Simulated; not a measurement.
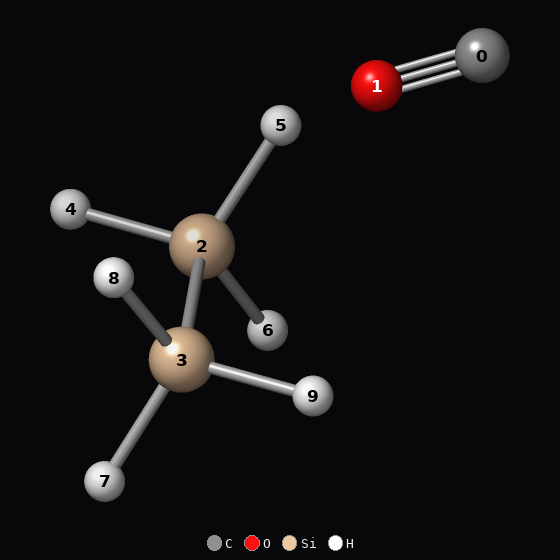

The structure as it stands in the input. Atoms are numbered from 0, in the order of the input.

Input:

```yaml
crystal:
  periodic: [false, false, false]
  atoms:
    - {symbol: C, position_ang: [0.103751, -0.677963, -3.625218]}
    - {symbol: O, position_ang: [0.621255, -0.192779, -2.753935]}
    - {symbol: Si, position_ang: [-1.053617, 0.768788, 0.744280]}
    - {symbol: Si, position_ang: [0.875299, -0.550191, 0.843941]}
    - {symbol: H, position_ang: [-0.838212, 2.049416, 1.470080]}
    - {symbol: H, position_ang: [-1.408494, 1.076833, -0.666767]}
    - {symbol: H, position_ang: [-2.195842, 0.053305, 1.374442]}
    - {symbol: H, position_ang: [1.197318, -0.867053, 2.261702]}
    - {symbol: H, position_ang: [2.030514, 0.166722, 0.242150]}
    - {symbol: H, position_ang: [0.667929, -1.826976, 0.109325]}
basis:
  gaussian: {orbitals: def2-SVP}
hamiltonian: {xc: r2scan, dispersion: d4}
md: {n_steps: 40, timestep: 0.5, temperature: 500, ensemble: nvt_langevin, seed: 892, friction: 0.01, initial_velocities: maxwell_boltzmann}
```

Command:

```sh
dft run in.yaml --threads 4 --pin off --events-out ev --progress --plain --max-ram 9574MiB
```

Result (its end):

```
mean field -18925.01399167 eV, -695.4814363587 hartree, gradient 1.1e-5 eV, S^2 0.000000; 0 other end points of the search recorded, 0 dependent functions left out
the calculation of the forces begins
reference -18925.01400280 eV, -695.4814367677 hartree; 24, 24 occupied and 70, 70 virtual orbitals, 1041 factors
md step    39: t =    19.50 fs  T =   390.8 K  F+E_penalty+E_count = -18925.06050536 eV  E_kin = 0.505084 eV  (28 SCF iters)
these checks for a lower state are left out or cut short: starts, cluster_reference, orbital_swaps, neighbouring_geometries, increment
1041 factors; their error is unknown
mean field -18925.00631568 eV, -695.4811542713 hartree, gradient 1.1e-5 eV, S^2 0.000000; 0 other end points of the search recorded, 0 dependent functions left out
the calculation of the forces begins
reference -18925.00632682 eV, -695.4811546807 hartree; 24, 24 occupied and 70, 70 virtual orbitals, 1041 factors
1041 factors; their error is unknown
mean field -18925.00631568 eV, -695.4811542713 hartree, gradient 1.1e-5 eV, S^2 0.000000; 1 other end points of the search recorded, 0 dependent functions left out
the calculation of the forces begins
reference -18925.00632682 eV, -695.4811546807 hartree; 24, 24 occupied and 70, 70 virtual orbitals, 1041 factors
md step    40: t =    20.00 fs  T =   417.1 K  F+E_penalty+E_count = -18925.05285246 eV  E_kin = 0.539117 eV  (25 SCF iters)
Total energy: -18925.05286360 eV, -695.4828648758 hartree
Atom 0 at     0.139267    -0.763991    -3.540762 Å, force     0.841886     1.013384     1.791946 eV/Å
Atom 1 at     0.574786    -0.241294    -2.610675 Å, force    -0.834415    -1.036275    -1.784563 eV/Å
Atom 2 at    -1.053756     0.800326     0.607189 Å, force    -0.694376    -0.578974    -0.206524 eV/Å
Atom 3 at     0.915553    -0.512632     0.851979 Å, force    -0.391111     0.623056     1.622578 eV/Å
Atom 4 at    -0.760960     2.053494     1.397736 Å, force    -0.205594    -0.212704    -0.137648 eV/Å
Atom 5 at    -1.436833     1.170899    -0.829571 Å, force     0.246466    -0.112272     0.590593 eV/Å
Atom 6 at    -2.284449     0.013869     1.191699 Å, force     0.940240     0.654933    -0.291954 eV/Å
Atom 7 at     1.095626    -0.490392     2.411342 Å, force     0.083622     0.200258    -1.023736 eV/Å
Atom 8 at     2.082750     0.058979     0.154882 Å, force     0.261010     0.199866    -0.066480 eV/Å
Atom 9 at     0.865882    -1.943539     0.610594 Å, force    -0.247728    -0.751272    -0.494213 eV/Å
Dipole moment:     0.027592     0.028718    -0.083858 e Å
```

The calculation finished and met its thresholds.

The run behind this (10 atoms in its input) took 56 s (wall time) on 4 threads of Arm Neoverse V2. The host was shared with other jobs. The program was a development build.
